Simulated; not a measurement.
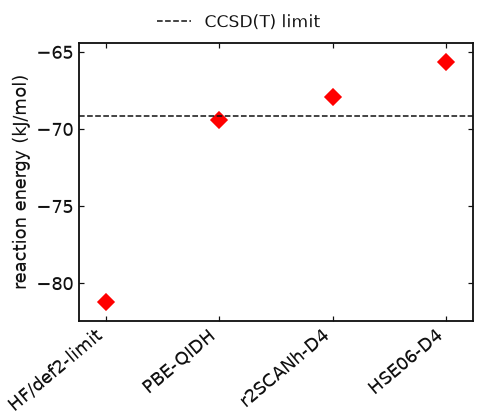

Electronic reaction energy of HfHSClF₂ ([F][Hf]([F])([SH])[Cl]) + HBr (Br) → HfBrClF₂ ([F][Hf]([F])([Cl])[Br]) + H₂S (S) (SMILES in brackets) at several levels (functionals in def2-TZVPP unless a basis is named), isolated molecules at PBE0-D4 triple-zeta geometries, minima by their frequencies, no zero-point or thermal terms. The line is frozen-core CCSD(T) at the basis limit (MP2 extrapolated from triple and quadruple zeta, plus CCSD(T) less MP2 in a smaller set). PBE-QIDH holds a correlation term that converges slowly with the basis, so part of the distance to the limit is basis error. No dispersion term is added to PBE-QIDH. Core potentials past Kr.

What do zero-point energy and temperature add?

Answer. Zero-point change 3.6 kJ/mol; at 298.15 K and 1 bar the CCSD(T) limit plus thermal terms gives an enthalpy of reaction of −66.4 and a free energy of −66.2 kJ/mol (harmonic PBE0-D4 modes, ideal gas).

What range do the values span, the line included?

Answer. From −81.2 kJ/mol (HF/def2-limit) to −65.7 kJ/mol (HSE06-D4).

Caveats: no scalar relativity up to krypton; outer-core shells are correlated without core-valence functions, which makes the correlated values less sure; spin-orbit coupling is left out, and with Hf it can shift these values.
